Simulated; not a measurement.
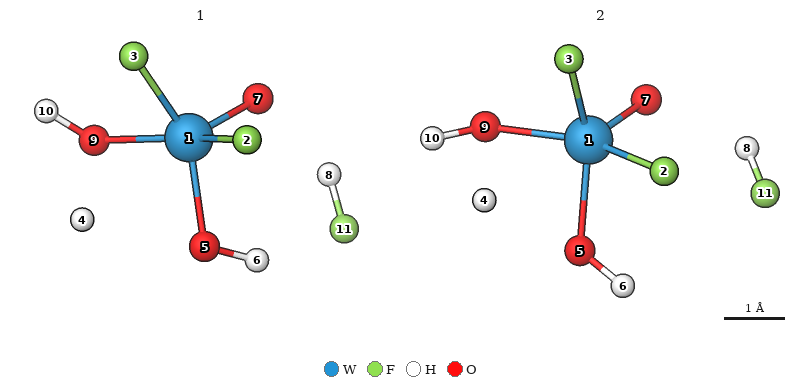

Two geometries of WH4O3F3 (multiplicity 2), drawn at one scale. One is the start of a relaxation, the other its converged end. Style: ball-and-stick. Shown at a tilt.

Theory: UKS PBE/def2-SVP. Set-up: collinear spin; force threshold 0.03 eV/Å; at most 50 steps.

Q: Which of the two is the end point?

A: Structure 1 is the relaxed one. The run was meant to prepare an end point of a later path (reaction) calculation, from a guessed geometry; whether the relaxed structure still is that end point isn't judged here. F11 moves most after the best rigid fit: 1.02 Å. Largest moves by element: F 1.02 Å, H 0.77 Å, O 0.58 Å, W 0.27 Å. Near-neighbour distances that change, for instance: W1–F11 3.145 → 3.353 Å, W1–H8 2.821 → 2.863 Å, W1–O5 1.908 → 1.873 Å, W1–F2 1.866 → 1.892 Å. Among the angles between lasting bonds that change: W1–O9–H10 135.0° → 124.6°, F3–W1–O9 89.2° → 82.5°, F2–W1–O5 84.0° → 90.2°. Among other motions, groups turn about W1–O5 by about 65°, W1–O9 by about 60°. The energy falls by 35.9 kJ/mol in 17 accepted moves (20 points after the start). Largest force component: 0.97 eV/Å at the start, 0.024 eV/Å at the end. The line search rejected the trial steps at points 11, 13, 16 of the run, counted from 0. Cost: 82 s on 4 threads of Arm Neoverse V2 (shared host), peak memory 0.25 GiB.
